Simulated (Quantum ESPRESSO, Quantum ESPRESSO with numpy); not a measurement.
# Sr2SeS (invented, CuAu-ordered zincblende type): band edges, effective masses and transport, part 6 of 6

How do electrons and holes move in Sr2SeS (invented, CuAu-ordered zincblende type)? Find the band edges, their curvature and the transport coefficients against doping.

Quantum ESPRESSO 7.5; DFT LDA, scalar-relativistic, plane waves, GBRV ultrasoft pseudopotentials.

So far, gap on the ground-state mesh (eV): step 2 (a first look on a coarse mesh) 2.38; step 3 (relaxation) 2.60. The relaxed cell has a = 4.696, c = 6.644 Å (conventional setting).

## 7. Effective masses

The curvature is taken from levels at small steps around each extremum, in 13 directions and at two step lengths.

The input, bands.in:

```
 &control
  verbosity = 'high'
    calculation='bands',
    prefix='x',
    outdir='./tmp',
    pseudo_dir='./pseudo',
 /
 &system
  nbnd = 26
    ibrav=0,
    nat=4,
    ntyp=3,
    ecutwfc=40.0,
    ecutrho=240.0,
    occupations='fixed',
 /
 &electrons
  diago_full_acc = .true.
  diago_thr_init = 1.0d-9
    conv_thr=1.0d-12,
    mixing_beta=0.7,
    electron_maxstep=100,
 /
ATOMIC_SPECIES
 S      32.0600  S.upf
 Se     78.9710  Se.upf
 Sr     87.6200  Sr.upf
CELL_PARAMETERS angstrom
     4.695997704    0.000000000    0.000000000
     0.000000000    4.695997704    0.000000000
     0.000000000    0.000000000    6.643879119
ATOMIC_POSITIONS crystal
 S      0.000000000   0.000000000   0.000000000
 Se     0.500000000   0.500000000   0.500000000
 Sr     0.000000000   0.500000000   0.237916305
 Sr     0.500000000   0.000000000   0.762083695
K_POINTS crystal
 212
   0.000000000  0.000000000  0.000000000 1
   0.005979130  0.000000000  0.000000000 1
   0.000000000  0.005979130  0.000000000 1
   0.000000000  0.000000000  0.008459250 1
   0.004227883  0.004227883  0.000000000 1
   0.004227883 -0.004227883  0.000000000 1
   0.004227883  0.000000000  0.005981593 1
   0.004227883  0.000000000 -0.005981593 1
      [... 204 more points cut here ...]
```

On the command line:

```console
OMP_NUM_THREADS=1 mpirun -n 4 pw.x -nk 4 -in bands.in > bands.out
```

The log of the run:

```text
[banner, memory and clock lines left out]
Program PWSCF v.7.5

     Atomic positions and unit cell read from directory:
     ./tmp/x.save/

     Message from routine setup:
     using ibrav=0 with symmetry is DISCOURAGED, use correct ibrav instead

     G-vector sticks info

     bravais-lattice index     =            0
     lattice parameter (alat)  =       8.8741  a.u.
     unit-cell volume          =     988.7217 (a.u.)^3
     number of atoms/cell      =            4
     number of atomic types    =            3
     number of electrons       =        32.00
     number of Kohn-Sham states=           26
     kinetic-energy cutoff     =      40.0000  Ry
     charge density cutoff     =     240.0000  Ry
     Exchange-correlation= SLA  PZ   NOGX NOGC
                           (   1   1   0   0   0   0   0)

     celldm(1)=   8.874150  celldm(2)=   0.000000  celldm(3)=   0.000000
     celldm(4)=   0.000000  celldm(5)=   0.000000  celldm(6)=   0.000000

     crystal axes: (cart. coord. in units of alat)
               a(1) = (   1.000000   0.000000   0.000000 )
               a(2) = (   0.000000   1.000000   0.000000 )
               a(3) = (   0.000000   0.000000   1.414796 )

     reciprocal axes: (cart. coord. in units 2 pi/alat)
               b(1) = (  1.000000  0.000000  0.000000 )
               b(2) = (  0.000000  1.000000  0.000000 )
               b(3) = (  0.000000  0.000000  0.706816 )

     PseudoPot. # 1 for S  read from file:
     ./pseudo/S.upf
     Pseudo is Ultrasoft + core correction, Zval =  6.0
     Using radial grid of  907 points,  6 beta functions with:
                l(1) =   0
                l(2) =   0
                l(3) =   1
                l(4) =   1
                l(5) =   2
                l(6) =   2
     Q(r) pseudized with  8 coefficients,  rinner =    1.300   1.300   1.300
                                                       1.300   1.300

     PseudoPot. # 2 for Se read from file:
     ./pseudo/Se.upf
     Pseudo is Ultrasoft + core correction, Zval =  6.0
     Using radial grid of  877 points,  6 beta functions with:
                l(1) =   0
                l(2) =   0
                l(3) =   1
                l(4) =   1
                l(5) =   2
                l(6) =   2
     Q(r) pseudized with  8 coefficients,  rinner =    1.300   1.300   1.300
                                                       1.300   1.300

     PseudoPot. # 3 for Sr read from file:
     ./pseudo/Sr.upf
     Pseudo is Ultrasoft + core correction, Zval = 10.0
     Using radial grid of  883 points,  6 beta functions with:
                l(1) =   0
                l(2) =   0
                l(3) =   1
                l(4) =   1
                l(5) =   2
                l(6) =   2
     Q(r) pseudized with  6 coefficients,  rinner =    1.400   1.400   1.400
                                                       1.400   1.400

     atomic species   valence    mass     pseudopotential
     S                 6.00    32.06000     S ( 1.00)
     Se                6.00    78.97100     Se( 1.00)
     Sr               10.00    87.62000     Sr( 1.00)

      8 Sym. Ops. (no inversion) found

   Cartesian axes

     site n.     atom                  positions (alat units)
         1        S      tau(   1) = (   0.0000000   0.0000000   0.0000000  )
         2        Se     tau(   2) = (   0.5000000   0.5000000   0.7073980  )
         3        Sr     tau(   3) = (   0.0000000   0.5000000   0.3366031  )
         4        Sr     tau(   4) = (   0.5000000   0.0000000   1.0781930  )

   Crystallographic axes

     site n.     atom                  positions (cryst. coord.)
         1        S      tau(   1) = (  0.0000000  0.0000000  0.0000000  )
         2        Se     tau(   2) = (  0.5000000  0.5000000  0.5000000  )
         3        Sr     tau(   3) = (  0.0000000  0.5000000  0.2379163  )
         4        Sr     tau(   4) = (  0.5000000  0.0000000  0.7620837  )

     number of k points=   212
                       cart. coord. in units 2pi/alat
        k(    1) = (   0.0000000   0.0000000   0.0000000), wk =   0.0094340
        k(    2) = (   0.0059791   0.0000000   0.0000000), wk =   0.0094340
        k(    3) = (   0.0000000   0.0059791   0.0000000), wk =   0.0094340
        k(    4) = (   0.0000000   0.0000000   0.0059791), wk =   0.0094340
        k(    5) = (   0.0042279   0.0042279   0.0000000), wk =   0.0094340
        k(    6) = (   0.0042279  -0.0042279   0.0000000), wk =   0.0094340
        [...]

                       cryst. coord.
        k(    1) = (   0.0000000   0.0000000   0.0000000), wk =   0.0094340
        k(    2) = (   0.0059791   0.0000000   0.0000000), wk =   0.0094340
        k(    3) = (   0.0000000   0.0059791   0.0000000), wk =   0.0094340
        k(    4) = (   0.0000000   0.0000000   0.0084592), wk =   0.0094340
        k(    5) = (   0.0042279   0.0042279   0.0000000), wk =   0.0094340
        k(    6) = (   0.0042279  -0.0042279   0.0000000), wk =   0.0094340
        [...]

     Dense  grid:    61997 G-vectors     FFT dimensions: (  45,  45,  64)

     Smooth grid:    33807 G-vectors     FFT dimensions: (  36,  36,  54)

     Dynamical RAM for                 wfc:       1.68 MB

     Dynamical RAM for     wfc (w. buffer):       1.68 MB

     Dynamical RAM for           str. fact:       2.84 MB

     Dynamical RAM for           local pot:       0.00 MB

     Dynamical RAM for          nlocal pot:       4.64 MB

     Dynamical RAM for                qrad:       3.73 MB

     Dynamical RAM for          rho,v,vnew:       5.80 MB

     Dynamical RAM for           G-vectors:       3.81 MB

     Dynamical RAM for          h,s,v(r/c):       0.12 MB

     Dynamical RAM for          <psi|beta>:       0.03 MB

     Dynamical RAM for                 psi:       3.35 MB

     Dynamical RAM for                hpsi:       3.35 MB

     Dynamical RAM for                spsi:       3.35 MB

     Dynamical RAM for      wfcinit/wfcrot:       3.37 MB

     Dynamical RAM for           addusdens:      45.17 MB

     Check: negative core charge=   -0.000003

     The potential is recalculated from file :
     ./tmp/x.save/charge-density

     negative rho (up, down):  1.322E-01 0.000E+00
     Starting wfcs are   34 randomized atomic wfcs

     Band Structure Calculation
     Davidson diagonalization with overlap

     Computing kpt #:     1  of    53 on this pool

     Computing kpt #:     2  of    53 on this pool

     Computing kpt #:     3  of    53 on this pool

     Computing kpt #:     4  of    53 on this pool

     Computing kpt #:     5  of    53 on this pool

     Computing kpt #:     6  of    53 on this pool

     Computing kpt #:     7  of    53 on this pool

     Computing kpt #:     8  of    53 on this pool
     c_bands:  1 eigenvalues not converged

     Computing kpt #:     9  of    53 on this pool

     Computing kpt #:    10  of    53 on this pool

     Computing kpt #:    11  of    53 on this pool

     Computing kpt #:    12  of    53 on this pool

     Computing kpt #:    13  of    53 on this pool

     Computing kpt #:    14  of    53 on this pool

     Computing kpt #:    15  of    53 on this pool

     Computing kpt #:    16  of    53 on this pool

[...]
c_bands:  1 eigenvalues not converged

[...]
Computing kpt #:    46  of    53 on this pool

     Computing kpt #:    47  of    53 on this pool

     Computing kpt #:    48  of    53 on this pool

     Computing kpt #:    49  of    53 on this pool

     Computing kpt #:    50  of    53 on this pool

     Computing kpt #:    51  of    53 on this pool

     Computing kpt #:    52  of    53 on this pool

     Computing kpt #:    53  of    53 on this pool

     ethr =  1.00E-09,  avg # of iterations = 55.3

     End of band structure calculation

          k = 0.0000 0.0000 0.0000 (  4185 PWs)   bands (ev):

   -30.2651 -30.2568 -12.5615 -12.3903 -12.3903 -12.3351 -12.3295 -12.3295
    -7.4412  -6.8504   1.4895   2.3332   2.3332   2.3953   2.8832   2.8832
     5.4793   6.2517   7.8204   8.5074   8.5507   9.6871   9.6871   9.9013
    10.7344  10.7713

          k = 0.0060 0.0000 0.0000 (  4185 PWs)   bands (ev):

   -30.2651 -30.2568 -12.5615 -12.3903 -12.3903 -12.3351 -12.3295 -12.3295
    -7.4411  -6.8504   1.4897   2.3329   2.3332   2.3953   2.8829   2.8832
     5.4800   6.2518   7.8204   8.5068   8.5506   9.6852   9.6878   9.9030
    10.7346  10.7711

          k = 0.0000 0.0060 0.0000 (  4185 PWs)   bands (ev):

   -30.2651 -30.2568 -12.5615 -12.3903 -12.3903 -12.3351 -12.3295 -12.3295
    -7.4411  -6.8504   1.4897   2.3329   2.3332   2.3953   2.8829   2.8832
     5.4800   6.2518   7.8204   8.5068   8.5506   9.6852   9.6878   9.9030
    10.7346  10.7711

          k = 0.0000 0.0000 0.0060 (  4185 PWs)   bands (ev):

   -30.2651 -30.2568 -12.5615 -12.3903 -12.3903 -12.3351 -12.3295 -12.3295
    -7.4411  -6.8505   1.4896   2.3332   2.3332   2.3949   2.8831   2.8831
     5.4801   6.2519   7.8209   8.5075   8.5499   9.6874   9.6874   9.9010
    10.7349  10.7715

     [... levels at further points cut ...]
          k =-0.4655-0.5345-0.0345 (  4214 PWs)   bands (ev):

   -30.2571 -30.2570 -12.5667 -12.5538 -12.4027 -12.3856 -12.3841 -12.3642
    -7.0893  -6.7072   1.4964   1.5056   2.7478   2.8043   2.8093   2.8489
     6.1322   6.3146   7.8148   7.8481   9.4808   9.6598   9.6842   9.8936
     9.9458  10.0740

     XML data file, pseudopotentials, collected wavefunctions
```

It took 2 min on 4 MPI ranks of Arm Neoverse V1, shared host; peak memory 0.1 GiB; 7.9 min of CPU time.

This step gave:

```yaml
gap: 2.596 eV
least_direct_gap_at_the_extrema: 2.596 eV
```

Principal masses from central differences at 0.008 and 0.03 1/Å; none where several bands meet, where no mass tensor could be fitted or where the gap at the point is too small for a parabola; 0.04 and 0.08 1/Å away from Γ, extrapolated to zero step, since the plane-wave count jumps with k. Band extrema:

```tsv
band	point	k1	k2	k3	valleys in the zone	degeneracy	E - E_VBM (eV)	direct gap there (eV)	m1 (m_e)	m2 (m_e)	m3 (m_e)	DOS mass of one valley (m_e)	conductivity mass (m_e)	non-parabolicity (1/eV)
conduction	Γ	0	0	0	1	1	2.596	2.596	0.313	0.336	0.336	0.328	0.328	-
conduction	M	-0.5	-0.5	0	1	1	3.24	3.264	2.49	2.49	3.48	2.78	2.75	-
valence	Γ	0	0	0	1	2	0	2.596	-	-	-	-	-	-
valence	M	-0.5	-0.5	0	1	1	-0.0246	3.264	1.55	1.55	60.8	5.27	2.3	-
```

Cartesian directions of the cell. Directional masses, by row:

```tsv
band	point	branch from the edge	offset from the edge (eV)	m along 100 (m_e)	m along 010 (m_e)	m along 001 (m_e)	m along 110 (m_e)	m along 101 (m_e)	m along 011 (m_e)	m along 111 (m_e)
conduction	Γ	1	0	0.336	0.336	0.313	0.336	0.324	0.324	0.328
conduction	M	1	0	2.49	2.49	3.48	2.49	2.9	2.9	2.75
valence	Γ	1	0	10.2	10.2	3.28	3.28	4.96	4.96	3.27
valence	Γ	2	0	0.809	0.809	3.28	0.974	1.3	1.3	1.27
valence	M	1	0	1.54	1.54	53.4	1.55	3.03	3.03	2.3
valence	M	2	0.0401	9.69	9.69	0.896	37.7	1.63	1.63	2.56
valence	M	3	0.0401	3.61	3.61	0.896	2.81	1.44	1.44	1.64
```

Band alignment, in eV, zero at the valence-band maximum:

```tsv
	energy (eV)
conduction Γ	2.60
conduction M	3.24
valence Γ	0.00
valence Γ	0.00
valence M	-0.03
valence M	-0.07
valence M	-0.07
```

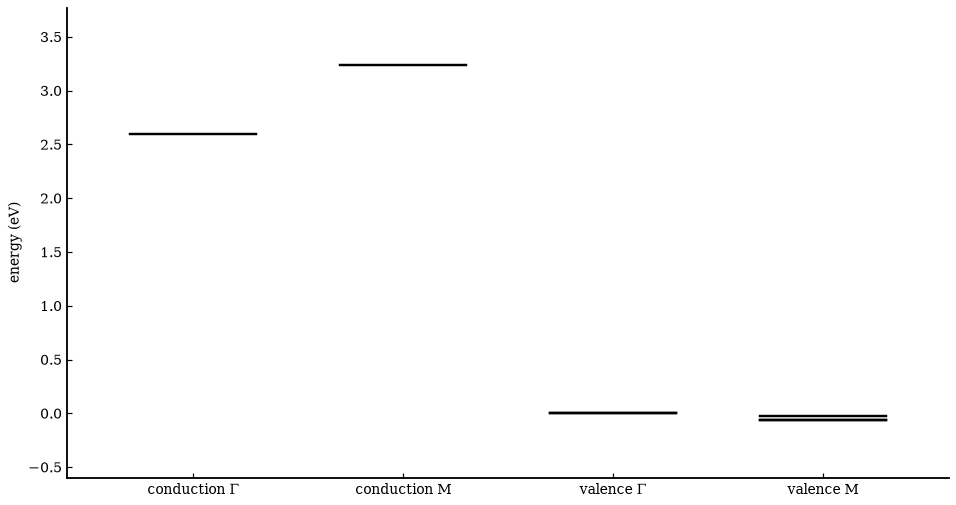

Band alignment.

The refined gap is 2.596 eV, within a few meV of the value on the ground-state mesh.

## 8. Transport from the interpolated bands

The bands are interpolated by star functions and summed on a fine mesh. With rigid bands and one relaxation time τ, the Seebeck coefficient is free of τ and the conductivities scale with it.

This step: DFT LDA, scalar-relativistic, plane waves, GBRV ultrasoft pseudopotentials (Quantum ESPRESSO with numpy post-processing).

Numbers from this step:

- hole density-of-states mass at 300 K: 10.4 m_e, all valleys
- electron density-of-states mass at 300 K: 0.338 m_e, all valleys; rough where light
- gap used: 2.596 eV

Rigid bands, constant relaxation time; rows that the mesh does not resolve are left out; y agrees with x. Transport, by row, the first 40 of 48 rows:

```tsv
T (K)	doping (cm^-3, + holes)	mu - E_VBM (eV)	S x (uV/K)	S z (uV/K)	sigma/tau x (1/(Ω m s))	sigma/tau z (1/(Ω m s))	kappa_e/tau x (W/(m K s))	kappa_e/tau z (W/(m K s))	S² sigma/tau x (W/(m K² s))	S² sigma/tau z (W/(m K² s))	R_H, B along z (cm³/C)	Lorenz number (1e-8 V²/K²)	conductivity mass (m_e)	minority/majority carriers	mean S with tau ~ 1/DOS (uV/K)
300	-1.00e21	3.281	-25.8	-26.4	2.92e19	4.92e19	2.37e14	3.80e14	1.95e10	3.44e10	-0.00668	2.64	0.785	6.30e-56	69.2
300	-3.00e20	3.022	-19.6	-26.4	1.72e19	2.16e19	1.22e14	1.57e14	6.61e9	1.50e10	-0.0209	2.39	0.454	4.70e-51	-2.7
300	-1.00e20	2.815	-46.2	-48.8	7.18e18	7.86e18	4.98e13	5.56e13	1.53e10	1.87e10	-0.0625	2.33	0.38	4.30e-47	-25.6
300	-3.00e19	2.693	-97.9	-97.4	2.31e18	2.51e18	1.48e13	1.62e13	2.22e10	2.38e10	-0.208	2.15	0.355	1.60e-44	-67.6
300	-1.00e19	2.632	-168.9	-167.5	7.86e17	8.61e17	4.66e12	5.11e12	2.24e10	2.41e10	-0.625	1.98	0.347	5.10e-43	-128.2
300	-3.00e18	2.589	-262.6	-260.6	2.37e17	2.61e17	1.35e12	1.48e12	1.64e10	1.77e10	-2.08	1.89	0.345	9.10e-42	-215.9
300	-1.00e18	2.557	-354.1	-351.9	7.92e16	8.75e16	4.43e11	4.87e11	9.93e9	1.08e10	-6.25	1.86	0.344	9.40e-41	-305.4
300	-1.00e17	2.496	-551	-548.9	7.93e15	8.77e15	4.40e10	4.84e10	2.41e9	2.64e9	-62.5	1.85	0.343	1.00e-38	-501.3
300	1.00e17	0.2337	1002	1014	4.40e14	5.23e14	2.39e9	2.14e9	4.42e8	5.37e8	179	1.64	6.03	1.00e-38	919
300	1.00e18	0.1742	804	815	4.40e15	5.23e15	2.39e10	2.14e10	2.84e9	3.48e9	17.9	1.64	6.03	1.00e-40	720.6
300	3.00e18	0.1457	709.4	720.4	1.32e16	1.57e16	7.16e10	6.41e10	6.63e9	8.14e9	5.97	1.64	6.03	1.10e-41	626
300	1.00e19	0.1146	605.8	616.7	4.39e16	5.23e16	2.39e11	2.13e11	1.61e10	1.99e10	1.79	1.64	6.03	1.00e-42	522.5
300	3.00e19	0.086	511.5	522.3	1.31e17	1.57e17	7.14e11	6.38e11	3.44e10	4.27e10	0.598	1.64	6.05	1.10e-43	428.6
300	1.00e20	0.0544	409	419.4	4.34e17	5.20e17	2.37e12	2.10e12	7.27e10	9.15e10	0.181	1.64	6.09	9.90e-45	327.4
300	3.00e20	0.0248	317.9	326.9	1.27e18	1.54e18	6.98e12	6.11e12	1.29e11	1.65e11	0.0611	1.63	6.2	1.00e-45	239.9
300	1.00e21	-0.0106	224.6	228.2	3.97e18	4.99e18	2.22e13	1.86e13	2.00e11	2.60e11	0.0192	1.62	6.53	8.00e-47	159.1
600	-1.00e21	3.253	-51.5	-54.8	2.95e19	4.76e19	5.38e14	7.87e14	7.82e10	1.43e11	-0.00674	2.91	0.792	1.40e-27	71.6
600	-3.00e20	3.011	-41.3	-55.3	1.65e19	2.11e19	2.29e14	3.08e14	2.81e10	6.47e10	-0.0214	2.36	0.469	5.10e-25	-5.5
600	-1.00e20	2.804	-87.7	-94.6	6.93e18	7.75e18	8.62e13	1.03e14	5.32e10	6.94e10	-0.063	2.13	0.391	8.30e-23	-52.2
600	-3.00e19	2.67	-164.4	-167	2.23e18	2.44e18	2.56e13	2.96e13	6.03e10	6.81e10	-0.209	1.95	0.367	3.70e-21	-122.5
600	-1.00e19	2.59	-249.2	-250.6	7.58e17	8.29e17	8.32e12	9.57e12	4.71e10	5.21e10	-0.627	1.86	0.36	5.20e-20	-202.8
600	-3.00e18	2.519	-349.3	-350.1	2.29e17	2.51e17	2.47e12	2.83e12	2.79e10	3.07e10	-2.09	1.83	0.358	6.90e-19	-300.7
600	-1.00e18	2.46	-442.8	-443.6	7.64e16	8.37e16	8.19e11	9.39e11	1.50e10	1.65e10	-6.27	1.82	0.357	6.50e-18	-393.6
600	-1.00e17	2.34	-640.8	-641.4	7.65e15	8.38e15	8.18e10	9.37e10	3.14e9	3.45e9	-62.7	1.81	0.357	6.60e-16	-591.2
600	1.00e17	0.5325	1091	1066	3.53e14	3.88e14	2.86e9	2.26e9	4.20e8	4.41e8	198	1.22	7.73	6.60e-16	1054
600	1.00e18	0.4134	892.3	867.2	3.53e15	3.88e15	2.86e10	2.26e10	2.81e9	2.92e9	19.8	1.22	7.73	6.60e-18	855.6
600	3.00e18	0.3566	797.6	772.6	1.06e16	1.16e16	8.59e10	6.78e10	6.73e9	6.95e9	6.59	1.22	7.73	7.40e-19	761
600	1.00e19	0.2943	693.9	668.8	3.53e16	3.88e16	2.86e11	2.26e11	1.70e10	1.74e10	1.98	1.22	7.73	6.60e-20	657.3
600	3.00e19	0.2374	599.3	574.1	1.06e17	1.16e17	8.58e11	6.78e11	3.80e10	3.83e10	0.659	1.22	7.74	7.30e-21	562.9
600	1.00e20	0.1748	495.7	470.3	3.52e17	3.87e17	2.86e12	2.26e12	8.65e10	8.56e10	0.198	1.22	7.75	6.60e-22	459.8
600	3.00e20	0.117	401.6	375.6	1.05e18	1.15e18	8.54e12	6.79e12	1.70e11	1.63e11	0.066	1.22	7.79	7.20e-23	367.2
600	1.00e21	0.0513	299.4	271.4	3.46e18	3.75e18	2.82e13	2.27e13	3.10e11	2.77e11	0.0199	1.24	7.93	6.00e-24	270
900	-1.00e21	3.215	-78.9	-82.2	2.95e19	4.55e19	8.50e14	1.15e15	1.83e11	3.07e11	-0.00687	3.03	0.81	5.30e-18	56.6
900	-3.00e20	2.982	-71.7	-89.3	1.53e19	1.99e19	3.39e14	4.59e14	7.87e10	1.59e11	-0.0225	2.5	0.502	3.60e-16	-13.2
900	-1.00e20	2.781	-124.2	-136.4	6.49e18	7.50e18	1.17e14	1.51e14	1.00e11	1.40e11	-0.0645	2.09	0.413	1.40e-14	-76.9
900	-3.00e19	2.631	-210.3	-218.5	2.10e18	2.36e18	3.45e13	4.36e13	9.29e10	1.12e11	-0.212	1.91	0.387	3.30e-13	-161.3
900	-1.00e19	2.528	-299.3	-306.1	7.15e17	7.97e17	1.14e13	1.43e13	6.41e10	7.47e10	-0.635	1.85	0.38	3.70e-12	-248.6
900	-3.00e18	2.428	-400.9	-407.3	2.16e17	2.40e17	3.40e12	4.25e12	3.47e10	3.99e10	-2.12	1.82	0.377	4.50e-11	-349.5
900	-1.00e18	2.341	-495	-501.3	7.22e16	8.02e16	1.13e12	1.41e12	1.77e10	2.02e10	-6.35	1.82	0.376	4.20e-10	-443.3
900	-1.00e17	2.161	-693.2	-699.3	7.22e15	8.03e15	1.13e11	1.41e11	3.47e9	3.93e9	-63.5	1.81	0.376	4.20e-8	-641.3
```

Mean of the diagonal. Seebeck coefficient against p-type doping:

```tsv
p-type doping (cm^-3)	300 K (μV/K)	600 K (μV/K)	900 K (μV/K)
1.0e17	1006	1082	1112
1.0e18	808	884	913
3.0e18	713	789	819
1.0e19	609	686	715
3.0e19	515	591	620
1.0e20	412	487	516
3.0e20	321	393	422
1.0e21	226	290	318
```

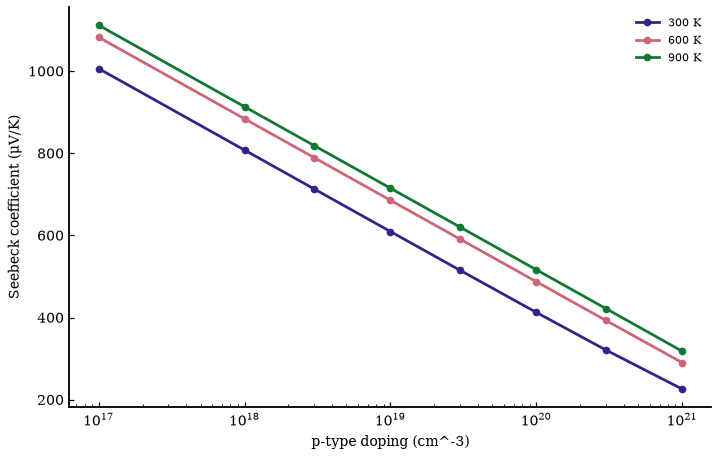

Seebeck coefficient, plotted against p-type doping.

The density of states has structure finer than the step of the table below, so its rows give means over 0.25 eV, whole bins alone (the curve runs from -1.5 to 4.08 eV). Peaks (eV: height): -1.040: 15.5, -0.320: 18.2, -0.080: 19.6.

Table of density of states by energy, zero at the valence-band maximum; means over each step:

```tsv
energy (eV)	density of states (states/eV/cell)
-1.25	4.21
-1.00	10.7
-0.75	2.96
-0.50	10.5
-0.25	13.5
0.00	6.13
0.25	0
0.50	0
0.75	0
1.00	0
1.25	0
1.50	0
1.75	0
2.00	0
2.25	0
2.50	0.00251
2.75	0.0820
3.00	0.175
3.25	0.876
3.50	2.98
3.75	2.95
```

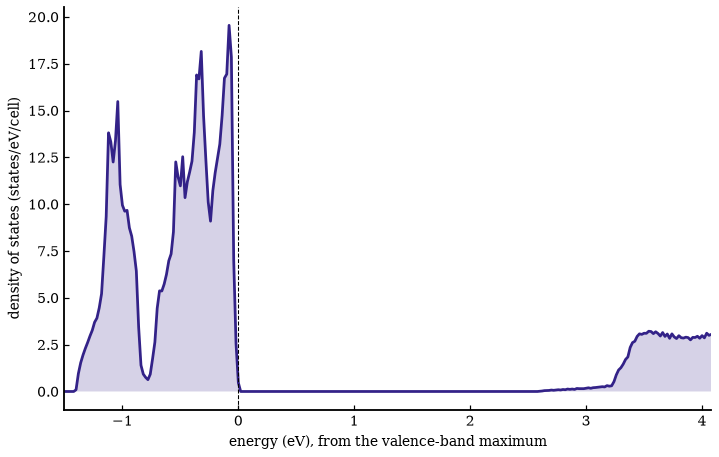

Density of states, plotted against energy.

Settings: bands on 12×12×10 points, 1094 star functions (5 a point), sums on 72×72×50; no shift of the gap.

The thermal density-of-states mass of electrons, 0.34 mₑ, agrees with 0.33 mₑ from the curvature and the valley count.

## 9. Outcome

- gap: 2.596 eV, direct
- valence-band maximum: Γ
- conduction-band minimum: Γ
- electron masses (mₑ): 0.313, 0.336, 0.336
- hole masses along [100], from the top branch down (mₑ): 10.2, 0.809
- hole masses along [001], from the top branch down (mₑ): 3.28, 3.28
- Seebeck coefficient at 300 K, n-type 1e19 cm⁻³ (x, y, z): -169, -169, -168 µV/K
- Seebeck coefficient at 300 K, p-type 1e19 cm⁻³ (x, y, z): 606, 606, 617 µV/K

Sr2SeS (invented, CuAu-ordered zincblende type) has a direct gap of 2.60 eV at this level, from Γ to Γ, with conductivity masses of 0.33 mₑ (from the curvature) for electrons and 6.0 mₑ (thermal average) for holes. The conduction valley is nearly isotropic. The valence top is 2-fold degenerate, so holes have several branches whose masses depend on direction. At 1e20 cm⁻³ and 300 K the power factor over τ is larger for holes, by a factor of 4.8; equal relaxation times are assumed, which favours heavy bands. Between 1e17 and 1e18 cm⁻³ the Seebeck coefficient of holes falls by 198 µV/K, the (k/e) ln 10 = 198 µV/K a decade of a non-degenerate gas. Holes this heavy tend to trap themselves as small polarons, for which band transport fails. Semilocal functionals usually give gaps that are too small, and light masses that are too light along with them. Spin–orbit coupling is left out, which can shift and split bands of the heavier elements. The structure was built on a prototype and is not known to exist; its stability against other structures was not tested.

[Launcher and loader lines and one remark on files are left out of these logs.]

[Logs are printed without paths, hosts, clocks, repeated set-up lines and the standing remarks that a program may print on its own settings, such as how far it seeks lower states.]

[Hosts, paths, dates, database ids (printed as entryN), source tags and the programs' standing remarks are cut or masked in the printed files.]
